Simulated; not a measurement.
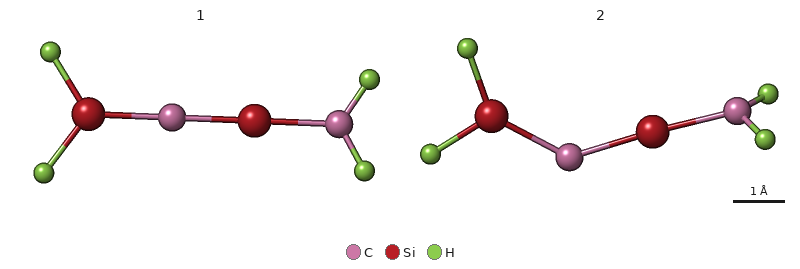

Two geometries of C₂H₄Si₂, drawn at one scale. One is the start of a relaxation, the other its converged end. A ball-and-stick model, seen face on.

Method: RKS PBE0-D4/def2-TZVP. Settings: force threshold 0.005 eV/Å; at most 200 steps.

**Which of the two is the end point?**

Structure 1 is the relaxed one. An H atom moves most after the best rigid fit: 0.88 Å. By element the largest moves are H 0.88 Å, C 0.83 Å, Si 0.23 Å. Some distances before and after: C–Si 1.758 → 1.648 Å, C–Si 1.758 → 1.672 Å, C–Si 1.761 → 1.689 Å, H–Si 1.469 → 1.481 Å. Among the angles between lasting bonds that change: Si–C–Si 133.2° → 179.9°, C–Si–H 136.8° → 123.9°, H–Si–H 105.0° → 112.2°. Over 28 accepted moves (32 points after the start) the energy falls by 0.682 eV. The largest force component goes from 1.6 to 0.0032 eV/Å. The line search rejected the trial steps at points 8, 15, 21, 29 of the run, counted from 0.

Run time: the PBE0-D4/def2-TZVP relaxation behind this (8 atoms in its input) took 1.8 min of wall time on 2 threads of Arm Neoverse V2. The command was `dft run in.yaml --threads 2 --pin off --events-out ev --progress --plain --max-ram 4352MiB`. The host was shared with other jobs. The program was a development build.
